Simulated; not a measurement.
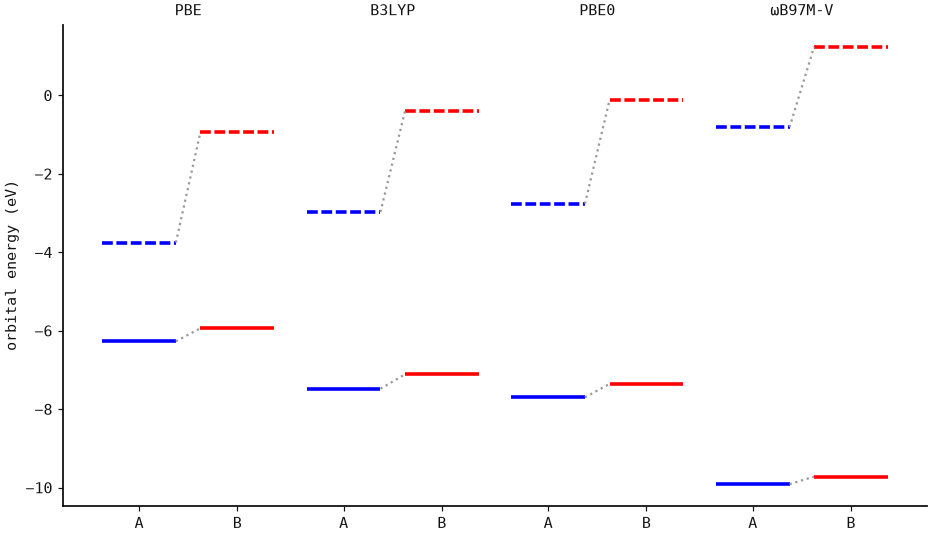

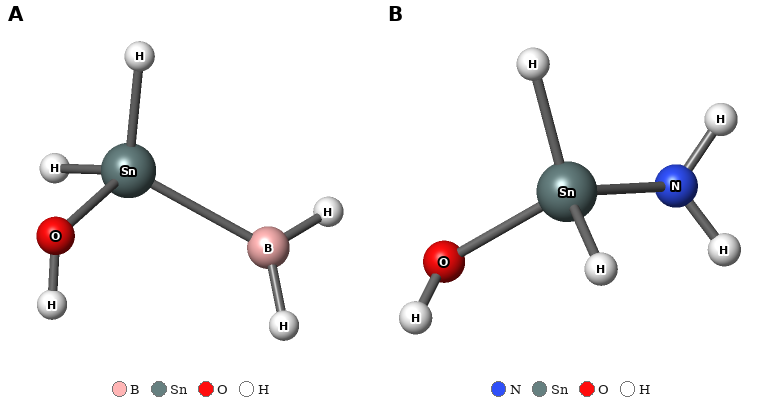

One change: A, BSnH₅O (SMILES [BH2][SnH2][OH]), becomes B, SnNH₅O (SMILES [NH2][SnH2][OH]). BH₂ on Sn is replaced by NH₂. HOMO (solid) and LUMO (dashed) computed in def2-TZVPP at PBE0-D4/def2-TZVP geometries, both minima by their frequencies, gas phase. Empty levels above zero depend strongly on the basis.

### What does the change do to HOMO and LUMO?

PBE: the HOMO rises by 0.33 eV, the LUMO rises by 2.81 eV, and the separation goes from 2.52 to 5.00 eV. B3LYP: the HOMO rises by 0.37 eV, the LUMO rises by 2.57 eV, and the separation goes from 4.51 to 6.71 eV. PBE0: the HOMO rises by 0.34 eV, the LUMO rises by 2.64 eV, and the separation goes from 4.94 to 7.24 eV. ωB97M-V: the HOMO rises by 0.19 eV, the LUMO rises by 2.06 eV, and the separation goes from 9.10 to 10.96 eV.

### Do the functionals agree on the effect?

They agree on the direction for both levels; the HOMO shift lies between 0.19 and 0.37 eV and the LUMO shift between 2.06 and 2.81 eV, while the separations themselves differ by up to 6.6 eV between functionals.

Known limits of this run: core potentials past krypton; spin-orbit coupling is left out, and with Sn it can shift these values.
